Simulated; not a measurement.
## Electronic structure of ClGaH$_{2}$N···HCl (doublet) in real space

```
atom    x (Å)    y (Å)    z (Å)
  Ga   0.0655  -0.8225  -0.2663
  Cl   0.2600  -0.3237   2.9021
   N   1.5876  -0.1062  -1.0414
   H   2.4353  -0.6703  -1.0466
   H   1.8104   0.8555  -0.7818
  Cl  -1.5170   0.7265   0.0971
   H  -0.6495   0.3408   2.2419
```

These are results of UKS B3LYP-D4/def2-SVP, not measurements.

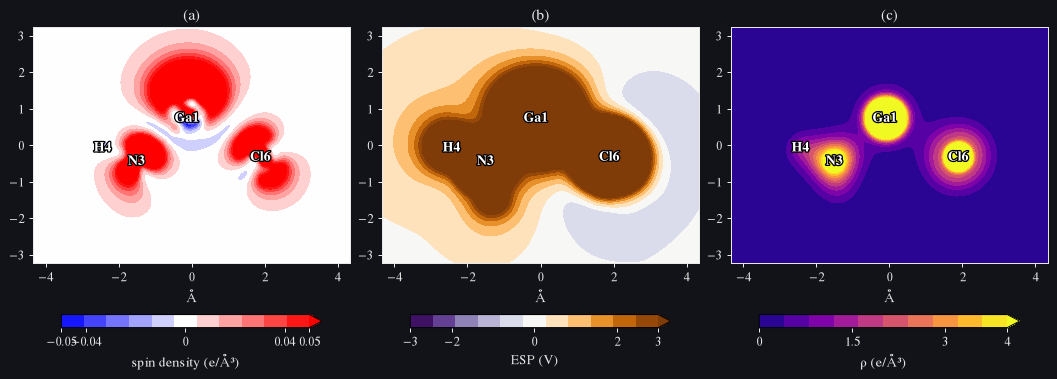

Figure 1. (a) spin density; (b) electrostatic potential; (c) electron density on the plane of atoms N3, Ga1 and Cl6.

Question: What does the map show?

Answer: The section cuts through Ga, N, H and Cl sites. Ga–N (1.85 Å): the density is about 0.85 e/Å³ at the midpoint. Ga–Cl (2.24 Å): ρ is about 0.56 e/Å³ halfway. N–H (1.02 Å): ρ at the midpoint is about 2.8 e/Å³. The unpaired spin (1 electron) lies mostly on Ga1 (about 0.7), Cl6 (about 0.1) and N3 (about 0.1), in electrons by Hirshfeld's partition. Outside the dense part of the complex the potential is most negative (−0.7 V) near Cl6.

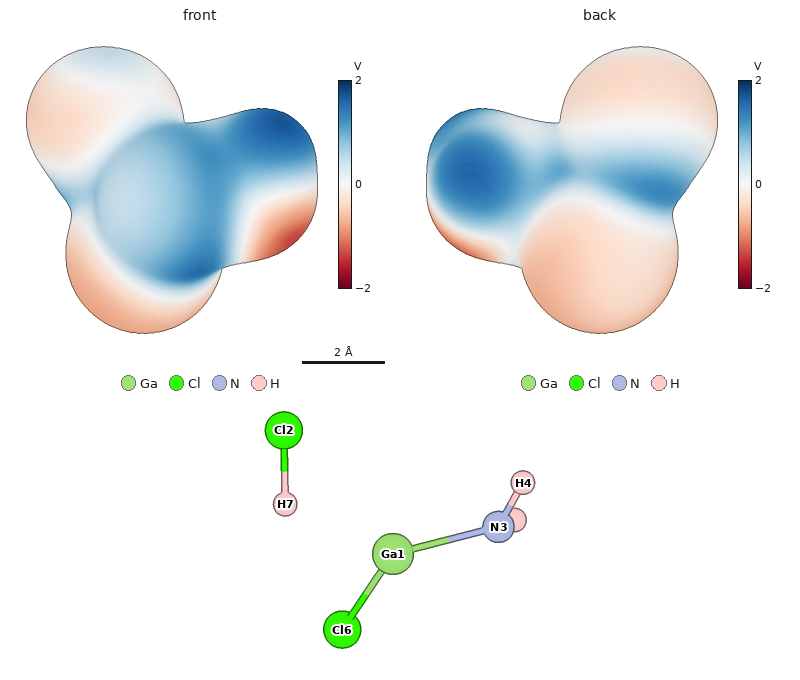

Figure 2. The molecular electrostatic potential painted on the density surface at 0.002 e/bohr³, seen from the front and from behind; the colour scale runs from red (negative) to blue (positive). The bare structure is drawn below in the same view.

Question: Which sites attract a positive test charge, and which a negative one?

Answer: A positive charge is drawn to the negative regions and a negative charge to the positive ones. The most negative region (about −1.2 V) lies over N3, the most positive (about +1.6 V) over H4 and H5. Cl2 shows a σ-hole: about +0.4 V at the tip opposite its bond, against about −0.1 V on its flanks. N3 is a likely acceptor of a hydrogen bond.

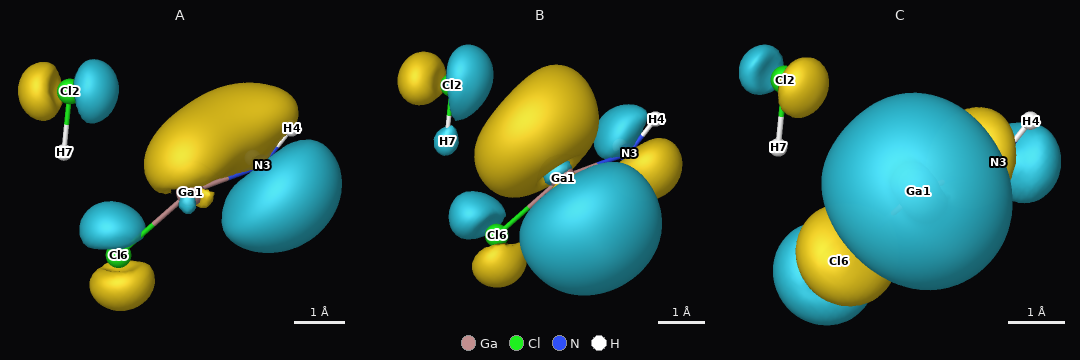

Figure 3. Three frontier orbitals at ±0.08 Å⁻³ᐟ² (yellow and cyan are the two phases), in no order.

Question: Which picture is the HOMO−1, the HOMO and the LUMO? All are α orbitals.

Answer: A is the HOMO−1 (α) (−7.54 eV). It lies mainly on N3 (about 70 %) and Ga1 (about 15 %); largely a lone pair of N3. C is the HOMO (α) (−6.17 eV). Its weight (Hirshfeld) is mainly on Ga1 (about 65 %), Cl6 (about 15 %) and N3 (about 15 %). B is the LUMO (α) (−0.84 eV). Its weight (Hirshfeld) is mainly on Ga1 (about 70 %), N3 (about 10 %), Cl2 (about 10 %) and Cl6 (about 5 %).

Question: What is the gap between the highest occupied and lowest empty α orbitals?

Answer: 5.33 eV between the orbital energies.

Timing: the B3LYP-D4/def2-SVP relaxation behind this (7 atoms in its input) took 43 s (wall time) on 4 threads of Intel Xeon Platinum 8259CL (Skylake/Cascade Lake), with a peak memory of 0.35 GiB. Command: `dft run input.yaml --threads 4 --pin off --max-ram 5120MiB --backend cpu --events-out ev --progress --plain --runs-dir out`. The host was shared, so the time is rough. The program was a development build.
